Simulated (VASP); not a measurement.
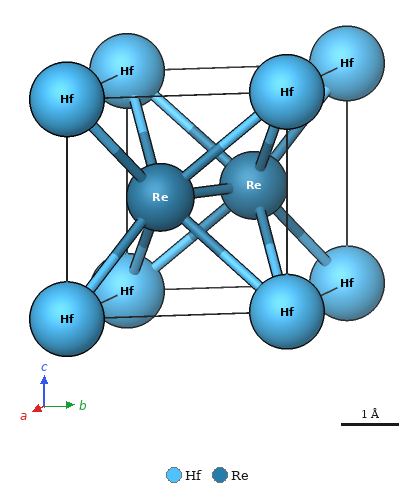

The structure (ball-and-stick view of the cell of the calculation, seen slightly off an axis). Near neighbours in the crystal (not all of them lie inside the picture): Hf has 12 Re at 3.05 Å; Re has 6 Hf at 3.05 Å and 3 Re at 2.33 Å.

## Density-of-states run of HfRe2

HfRe2 (P6/mmm, 3 atoms in the cell), computed with Kohn-Sham DFT of a periodic cell, BLYP with D4, VASP PAW PBE potentials, recommended, release 54, no spin polarisation (VASP 6.6.1).

The structure was made by swapping elements on the sites of another compound; it need not be a known phase.

**INCAR**
```
AGGAC = 1.000000
AGGAX = 1.000000
ALDAC = 0.000000
ENCUT = 520.000000
SIGMA = 0.020000
VDW_S6 = 1.000000
VDW_S8 = 2.340767
VDW_A1 = 0.444889
VDW_A2 = 4.093301
ALDAX = 1.000000
EDIFF = 1.00e-06
ALGO = Normal
GGA = B5
PREC = Normal
ISIF = 2
ISMEAR = -1
LMAXMIX = 4
LORBIT = 10
NBANDS = 19
NELM = 80
IVDW = 13
LASPH = .TRUE.
LCHARG = .FALSE.
LWAVE = .FALSE.
LREAL = .FALSE.
```

**KPOINTS**
```
KPOINTS created by Atomic Simulation Environment
0
Gamma
4 4 4
0 0 0
```

**POSCAR**
```
HfRe2
1.0
    4.0378696200      0.0000000000      0.0000000000
   -2.0189348100      3.4968976700      0.0000000000
    0.0000000000      0.0000000000      3.9363723900
Hf Re
1 2
Direct
    0.0000000000      0.0000000000      0.0000000000
    0.3333333300      0.6666666700      0.5000000000
    0.6666666700      0.3333333300      0.5000000000
```

Hardware: 1 thread of Intel Xeon (Emerald Rapids), 64 GiB of memory available, shared host.

Launch command:
```bash
python run.py
```

**OSZICAR**
```
N       E                     dE             d eps       ncg     rms          rms(c)
DAV:   1     0.735744010361E+02    0.73574E+02   -0.12322E+04   878   0.141E+03
DAV:   2    -0.249495248611E+02   -0.98524E+02   -0.92750E+02   797   0.461E+02
DAV:   3    -0.305058051626E+02   -0.55563E+01   -0.50504E+01   857   0.154E+02
DAV:   4    -0.306567085801E+02   -0.15090E+00   -0.14742E+00   824   0.122E+01
DAV:   5    -0.306596349072E+02   -0.29263E-02   -0.29187E-02   784   0.243E+00    0.662E+01
DAV:   6    -0.295067653894E+02    0.11529E+01   -0.21596E+00   872   0.854E+00    0.406E+01
DAV:   7    -0.292314685593E+02    0.27530E+00   -0.18573E+00   845   0.277E+01    0.790E+00
DAV:   8    -0.291345065285E+02    0.96962E-01   -0.49724E-01   840   0.107E+01    0.316E+00
DAV:   9    -0.291327713591E+02    0.17352E-02   -0.28676E-02   824   0.178E+00    0.680E-01
DAV:  10    -0.291327446128E+02    0.26746E-04   -0.16674E-03   808   0.392E-01    0.153E-01
DAV:  11    -0.291326926029E+02    0.52010E-04   -0.70774E-04   824   0.183E-01    0.185E-01
DAV:  12    -0.291326721841E+02    0.20419E-04   -0.10157E-04   856   0.156E-01    0.229E-02
DAV:  13    -0.291326718697E+02    0.31438E-06   -0.51331E-06   632   0.155E-02
   1 F= -.31706824E+02 E0= -.31706722E+02  d E =-.203650E-03
```

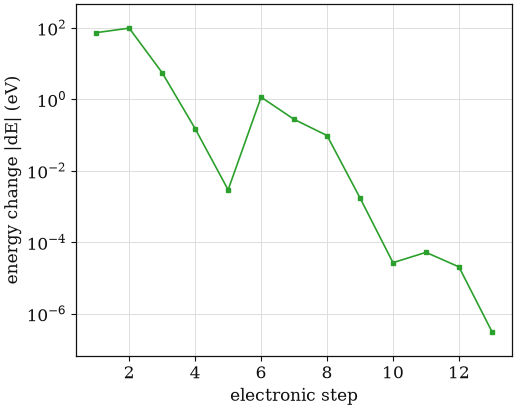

Convergence of the self-consistent field: energy change |dE| against the electronic step. It takes 13 electronic steps. The density is held fixed in the first few steps, and dE rises again when its update begins.

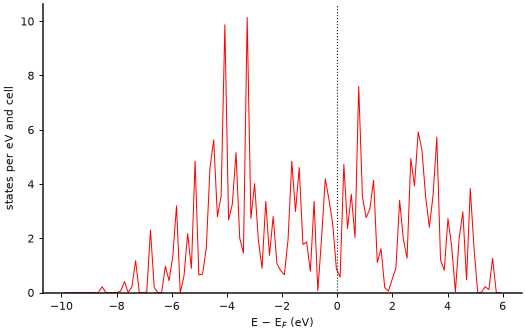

Density of states from the levels on the mesh of the run, whose fine structure reflects that mesh, with energies from the Fermi level of the run. At the top of the window the curve may fall because the computed bands end.

**Key numbers**

| quantity | value |
| --- | --- |
| outcome | converged |
| space group (tolerance 0.01 Å) | P6/mmm (191) |
| electrons treated | 24 |
| free energy | −31.7068 eV |
| dispersion energy | −2.5741 eV |
| Fermi energy of the self-consistent step | 6.813 eV |
| gap on the k-point mesh | none (metallic) |
| pressure | 18.47 GPa |
| largest force (length of the vector) | under 0.001 eV/Å |
| wall time | 16 s |
| peak memory | 0.13 GiB |

**Notes**

Settings chosen away from the usual ones: k set to [4, 4, 4]; PREC set to Normal. The settings depart from the standard set-up of this series, which can bear on the numbers. Spin–orbit coupling is left out, which matters for Hf and Re.
